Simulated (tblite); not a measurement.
# C₈H₁₀Si: geometry relaxation

System: C₈H₁₀Si.
Method: GFN2-xTB geometry optimisation, gas phase (tblite 0.8.0).

It belongs to a series of runs on one base structure; here: H on Si replaced by Ph.

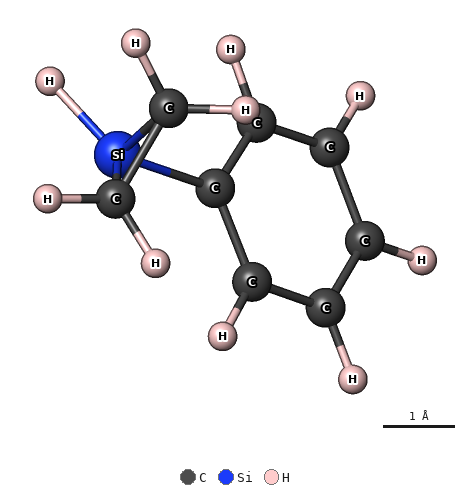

*The starting structure (ball-and-stick view, seen at a tilt).*

Results in brief:

| quantity | value |
| --- | --- |
| outcome | converged |
| total energy | −649.5527 eV |
| hardware | 1 CPU thread, shared host |
| wall time | 1.9 s |
| peak memory | 0.18 GiB |

Input:
```
{"job": {"kind": "relax", "xc": "GFN2-xTB", "basis": "xTB"}, "charge": 0, "multiplicity": 1}
C      2.980500     0.208400     0.203900
C      2.308400     1.229000    -0.495900
C      0.967300     1.089400    -0.798200
C      0.237300    -0.049800    -0.439200
Si    -1.557700    -0.230000    -0.846100
C     -2.614700     0.525100     0.547600
C     -2.706000    -0.943100     0.361600
C      0.927800    -1.064300     0.272200
C      2.281800    -0.937600     0.583300
H      4.020900     0.314200     0.455300
H      2.850600     2.119100    -0.781400
H      0.469700     1.903000    -1.339600
H     -2.048100     0.392000    -2.099300
H     -2.010400     0.917200     1.359900
H     -3.408000     1.165800     0.183400
H     -3.634800    -1.346200    -0.019400
H     -2.269700    -1.578500     1.130900
H      0.407300    -1.982400     0.583000
H      2.788100    -1.722000     1.130500
```

The first line tells a small driver script what to run in tblite; the rest is the geometry in Å.

Launched with:
```bash
OMP_NUM_THREADS=1 python <driver script> task.json out
```

Output:
```
step      E/eV     max force
  0    -649.07093    2.425
  1    -649.21957    1.073
  2    -649.27539    0.599
  3    -649.33456    0.592
  4    -649.35419    0.478
  5    -649.38851    0.382
  6    -649.40726    0.431
  7    -649.42571    0.297
  8    -649.43505    0.279
  9    -649.44549    0.289
 10    -649.45539    0.349
 11    -649.46313    0.267
 12    -649.46794    0.172
 13    -649.47176    0.183
 14    -649.47498    0.145
 15    -649.47757    0.109
 16    -649.47924    0.091
 17    -649.48056    0.094
 18    -649.48209    0.100
 19    -649.48369    0.093
 20    -649.48503    0.087
 21    -649.48614    0.094
 22    -649.48725    0.090
 23    -649.48842    0.101
 24    -649.48943    0.071
 25    -649.49012    0.061
 26    -649.49066    0.062
 27    -649.49122    0.086
 28    -649.49179    0.073
 29    -649.49228    0.048
 30    -649.49273    0.047
 31    -649.49327    0.077
 32    -649.49395    0.104
 33    -649.49468    0.090
 34    -649.49538    0.076
 35    -649.49612    0.075
 36    -649.49701    0.096
 37    -649.49793    0.105
 38    -649.49863    0.065
 39    -649.49906    0.055
 40    -649.49942    0.058
 41    -649.49991    0.077
 42    -649.50069    0.098
 43    -649.50182    0.096
 44    -649.50315    0.099
 45    -649.50429    0.085
 46    -649.50496    0.064
 47    -649.50531    0.043
 48    -649.50562    0.041
 49    -649.50604    0.052
 50    -649.50648    0.073
 51    -649.50682    0.061
 52    -649.50702    0.033
 53    -649.50714    0.025
 54    -649.50725    0.026
 55    -649.50733    0.021
 56    -649.50739    0.017
 57    -649.50743    0.019
 58    -649.50746    0.015
 59    -649.50750    0.018
 60    -649.50757    0.022
 61    -649.50766    0.032
 62    -649.50782    0.048
 63    -649.50803    0.052
 64    -649.50829    0.050
 65    -649.50858    0.038
 66    -649.50895    0.048
 67    -649.50944    0.067
 68    -649.51002    0.078
 69    -649.51058    0.060
 70    -649.51105    0.058
 71    -649.51147    0.065
 72    -649.51196    0.063
 73    -649.51243    0.059
 74    -649.51292    0.049
 75    -649.51335    0.066
 76    -649.51397    0.085
 77    -649.51470    0.083
 78    -649.51536    0.053
 79    -649.51568    0.050
 80    -649.51590    0.033
 81    -649.51609    0.033
 82    -649.51658    0.032
 83    -649.51700    0.050
 84    -649.51771    0.060
 85    -649.51859    0.075
 86    -649.51918    0.073
 87    -649.51969    0.075
 88    -649.52023    0.061
 89    -649.52068    0.054
 90    -649.52141    0.046
 91    -649.52224    0.070
 92    -649.52327    0.084
 93    -649.52426    0.089
 94    -649.52515    0.091
 95    -649.52603    0.075
 96    -649.52679    0.090
 97    -649.52799    0.104
 98    -649.52975    0.102
 99    -649.53114    0.072
100    -649.53198    0.080
101    -649.53277    0.090
102    -649.53378    0.092
103    -649.53463    0.071
104    -649.53526    0.056
105    -649.53613    0.055
106    -649.53731    0.064
107    -649.53831    0.066
108    -649.53924    0.076
109    -649.54017    0.078
110    -649.54129    0.080
111    -649.54289    0.095
112    -649.54439    0.089
113    -649.54560    0.073
114    -649.54630    0.072
115    -649.54683    0.060
116    -649.54736    0.050
117    -649.54787    0.050
118    -649.54843    0.066
119    -649.54914    0.061
120    -649.55013    0.063
121    -649.55113    0.063
122    -649.55182    0.057
123    -649.55218    0.042
124    -649.55234    0.035
125    -649.55249    0.029
126    -649.55260    0.025
127    -649.55267    0.018
128    -649.55270    0.011
129    -649.55271    0.008
```

Trajectory as extended XYZ (Å, eV, eV/Å), 6 of the 130 frames kept, from step=0 to step=129:
```
19
Properties=species:S:1:pos:R:3:forces:R:3 step=0 energy=-649.07093
C     2.9805    0.2084    0.2039   -0.8690   0.1930  -0.3120
C     2.3084    1.2290   -0.4959    0.3730  -0.8010   0.5540
C     0.9673    1.0894   -0.7982   -0.2410   0.1660  -0.2540
C     0.2373   -0.0498   -0.4392    1.3540  -0.6890   0.5390
Si   -1.5577   -0.2300   -0.8461    0.5940   1.5620  -1.7570
C    -2.6147    0.5251    0.5476    0.7110   1.2340  -0.3140
C    -2.7060   -0.9431    0.3616   -1.0340  -1.8830   0.9340
C     0.9278   -1.0643    0.2722   -0.0140   0.2480  -0.2280
C     2.2818   -0.9376    0.5833   -0.3350   0.4810  -0.2230
H     4.0209    0.3142    0.4553    0.1200   0.0250  -0.0170
H     2.8506    2.1191   -0.7814   -0.0530  -0.0180  -0.0080
H     0.4697    1.9030   -1.3396    0.1250  -0.4260   0.2210
H    -2.0481    0.3920   -2.0993    0.2370  -0.5070   0.2010
H    -2.0104    0.9172    1.3599   -0.6290  -0.1320   0.1550
H    -3.4080    1.1658    0.1834   -0.1070  -0.2440   0.5590
H    -3.6348   -1.3462   -0.0194   -0.0890   0.0300   0.2330
H    -2.2697   -1.5785    1.1309   -0.2910   0.1690  -0.0030
H     0.4073   -1.9824    0.5830    0.1890   0.5510  -0.2250
H     2.7881   -1.7220    1.1305   -0.0420   0.0410  -0.0540
19
Properties=species:S:1:pos:R:3:forces:R:3 step=26 energy=-649.49066
C     2.9942    0.2067    0.2118    0.0160  -0.0050  -0.0290
C     2.3733    1.2179   -0.5025    0.0000  -0.0060  -0.0160
C     1.0376    1.1040   -0.8376   -0.0040   0.0210  -0.0130
C     0.2912   -0.0099   -0.4623   -0.0010   0.0160  -0.0060
Si   -1.5503   -0.0507   -0.8262    0.0430   0.0190   0.0400
C    -2.6571    0.5643    0.5730    0.0090   0.0370  -0.0210
C    -2.7052   -0.9574    0.3514   -0.0030  -0.0130  -0.0170
C     0.9393   -1.0279    0.2293   -0.0090   0.0020   0.0090
C     2.2775   -0.9244    0.5630    0.0070   0.0020  -0.0080
H     4.0343    0.2995    0.4878    0.0170  -0.0150  -0.0070
H     2.9307    2.0966   -0.7952    0.0010  -0.0050   0.0120
H     0.5559    1.8942   -1.3951    0.0060   0.0410  -0.0030
H    -1.9325    0.1490   -2.2161   -0.0310   0.0140   0.0080
H    -2.2043    0.8883    1.5016   -0.0390  -0.0190  -0.0200
H    -3.5705    1.1058    0.3701    0.0000  -0.0410   0.0010
H    -3.6432   -1.3386   -0.0250   -0.0120  -0.0150   0.0060
H    -2.3296   -1.5704    1.1587    0.0150   0.0160  -0.0040
H     0.3846   -1.9107    0.5080   -0.0150  -0.0440   0.0410
H     2.7643   -1.7271    1.0977    0.0000  -0.0050   0.0270
19
Properties=species:S:1:pos:R:3:forces:R:3 step=52 energy=-649.50702
C     3.0361    0.1520    0.1486    0.0050  -0.0040  -0.0150
C     2.4376    1.1883   -0.5489   -0.0010  -0.0030  -0.0090
C     1.0826    1.1476   -0.8191   -0.0100  -0.0050  -0.0020
C     0.2974    0.0783   -0.3961   -0.0210   0.0010   0.0000
Si   -1.5415    0.0466   -0.7679   -0.0100  -0.0250  -0.0190
C    -2.7765    0.5291    0.5716    0.0180   0.0190  -0.0050
C    -2.6636   -0.9862    0.3360   -0.0120  -0.0010   0.0010
C     0.9163   -0.9579    0.2982   -0.0030   0.0140   0.0050
C     2.2716   -0.9228    0.5697    0.0050  -0.0040  -0.0020
H     4.0956    0.1794    0.3572    0.0050   0.0060   0.0090
H     3.0290    2.0288   -0.8825    0.0100   0.0040   0.0000
H     0.6212    1.9584   -1.3655    0.0090   0.0030   0.0000
H    -1.9221    0.2648   -2.1566    0.0080   0.0090   0.0000
H    -2.4372    0.8855    1.5338   -0.0110  -0.0010   0.0140
H    -3.7202    0.9751    0.2917    0.0020   0.0040   0.0200
H    -3.5448   -1.4615   -0.0687   -0.0040  -0.0120  -0.0130
H    -2.2535   -1.5554    1.1584   -0.0060  -0.0070  -0.0050
H     0.3278   -1.8031    0.6254    0.0050   0.0080   0.0090
H     2.7344   -1.7378    1.1073    0.0110  -0.0050   0.0110
19
Properties=species:S:1:pos:R:3:forces:R:3 step=77 energy=-649.51470
C     3.0670    0.1407    0.0960   -0.0050  -0.0100   0.0190
C     2.4687    1.1493   -0.6422    0.0150  -0.0180   0.0060
C     1.1034    1.1286   -0.8576    0.0090   0.0010   0.0030
C     0.3058    0.1164   -0.3299    0.0340  -0.0050  -0.0010
Si   -1.5286    0.0988   -0.7062   -0.0430   0.0110  -0.0700
C    -2.8009    0.4621    0.6338   -0.0140  -0.0560   0.0160
C    -2.7140   -1.0229    0.2325   -0.0190   0.0620   0.0430
C     0.9200   -0.8750    0.4298    0.0020  -0.0230   0.0040
C     2.2877   -0.8696    0.6355    0.0100   0.0120   0.0090
H     4.1366    0.1384    0.2519   -0.0190   0.0280  -0.0020
H     3.0674    1.9509   -1.0525    0.0010  -0.0320  -0.0020
H     0.6425    1.9114   -1.4433    0.0110   0.0050  -0.0160
H    -1.8708    0.4567   -2.0784    0.0020   0.0090   0.0260
H    -2.4906    0.6990    1.6422   -0.0050  -0.0150  -0.0080
H    -3.7237    0.9614    0.3759   -0.0020  -0.0010   0.0150
H    -3.5864   -1.4171   -0.2700    0.0350  -0.0110   0.0230
H    -2.3630   -1.6969    1.0025   -0.0100   0.0190  -0.0420
H     0.3192   -1.6648    0.8583    0.0070  -0.0030  -0.0160
H     2.7497   -1.6581    1.2142   -0.0110   0.0270  -0.0070
19
Properties=species:S:1:pos:R:3:forces:R:3 step=103 energy=-649.53463
C     3.0718    0.1523    0.1036    0.0180  -0.0030   0.0070
C     2.5192    1.0029   -0.8390   -0.0040  -0.0020  -0.0450
C     1.1544    0.9985   -1.0557   -0.0210   0.0140   0.0050
C     0.3133    0.1483   -0.3411   -0.0070   0.0570   0.0410
Si   -1.5358    0.2598   -0.6112   -0.0260   0.0040   0.0060
C    -2.7759    0.2619    0.8128    0.0050  -0.0130  -0.0080
C    -2.7544   -1.0415    0.0038    0.0160   0.0180  -0.0510
C     0.8876   -0.7128    0.5897    0.0250  -0.0090  -0.0050
C     2.2526   -0.7112    0.8130    0.0010   0.0470  -0.0170
H     4.1374    0.1668    0.2840   -0.0140  -0.0310   0.0030
H     3.1509    1.6724   -1.4077   -0.0050  -0.0260   0.0450
H     0.7308    1.6729   -1.7874   -0.0050  -0.0180   0.0090
H    -1.9021    1.0435   -1.7821   -0.0340  -0.0060  -0.0470
H    -2.4650    0.1875    1.8449    0.0490  -0.0020  -0.0020
H    -3.6774    0.8502    0.7168   -0.0010  -0.0030   0.0180
H    -3.6452   -1.2492   -0.5709    0.0030  -0.0140  -0.0030
H    -2.4114   -1.9225    0.5267    0.0170   0.0030   0.0120
H     0.2590   -1.3945    1.1436   -0.0220   0.0130   0.0290
H     2.6803   -1.3761    1.5490    0.0060  -0.0290   0.0010
19
Properties=species:S:1:pos:R:3:forces:R:3 step=129 energy=-649.55271
C     3.0417    0.0920    0.0918   -0.0020   0.0070   0.0030
C     2.5349    0.9024   -0.9102   -0.0020  -0.0020  -0.0040
C     1.1690    0.9883   -1.1060   -0.0010  -0.0020  -0.0060
C     0.2819    0.2700   -0.3093    0.0020  -0.0010  -0.0020
Si   -1.5639    0.4017   -0.5924    0.0040   0.0000  -0.0030
C    -2.7373    0.1366    0.8601   -0.0020   0.0040   0.0000
C    -2.6738   -1.0461   -0.1139   -0.0040   0.0020   0.0000
C     0.8086   -0.5411    0.6935   -0.0010   0.0020   0.0000
C     2.1733   -0.6306    0.8936   -0.0020   0.0000   0.0030
H     4.1085    0.0258    0.2485    0.0000  -0.0070  -0.0030
H     3.2067    1.4675   -1.5407    0.0020   0.0020   0.0050
H     0.7819    1.6228   -1.8911   -0.0030   0.0010   0.0010
H    -1.9879    1.2707   -1.6805    0.0030   0.0020   0.0030
H    -2.3515   -0.0424    1.8538    0.0010  -0.0030  -0.0020
H    -3.6792    0.6642    0.8928   -0.0010   0.0010   0.0050
H    -3.5779   -1.2388   -0.6726    0.0030  -0.0050  -0.0050
H    -2.2477   -1.9607    0.2736   -0.0020   0.0000   0.0050
H     0.1395   -1.1080    1.3248    0.0030   0.0000  -0.0030
H     2.5634   -1.2652    1.6766    0.0020   0.0000   0.0020
```

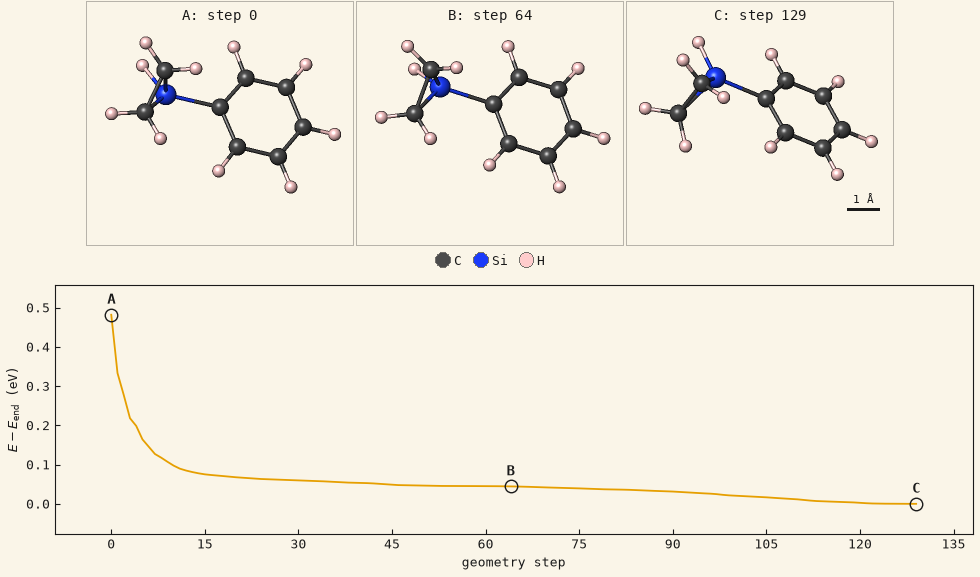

*Frames of the relaxation (ball-and-stick view, seen at a tilt) above the curves, on which the letters mark them (steps are counted from 0).*

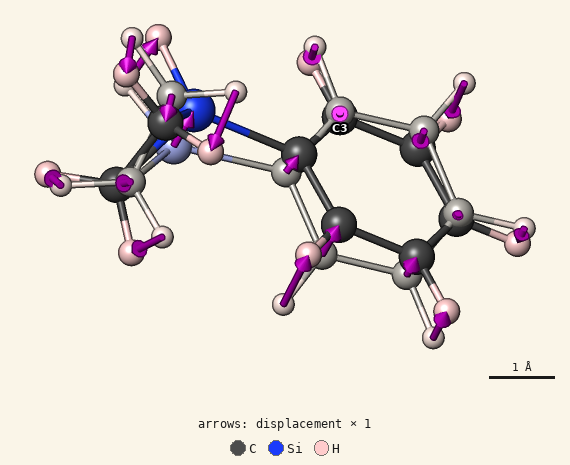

*Start (faint) and end (solid) with the displacements as pink arrows, at true length (ball-and-stick view, seen at a tilt). The two geometries are laid on each other by the best rigid fit.*

H18 moves most after the best rigid fit: 1.16 Å. By element the largest moves are H 1.16 Å, C 0.68 Å, Si 0.68 Å. Among the contacts that change: Si5–C7 1.813 → 1.886 Å, C6–C7 1.483 → 1.533 Å, Si5–H13 1.483 → 1.456 Å, C4–C8 1.418 → 1.393 Å. Among the angles that change: C6–Si5–H13 105.6° → 118.6°, C4–Si5–C6 109.8° → 119.2°, Si5–C6–H14 112.4° → 120.6°. Over 129 geometry steps the energy falls by 0.482 eV. Largest force component: 1.9 eV/Å at the start, 0.007 eV/Å at the end. (Atoms are counted from 1 in the order of the input.)

Hardware: one thread of Arm Neoverse N1. The machine was shared with other jobs.
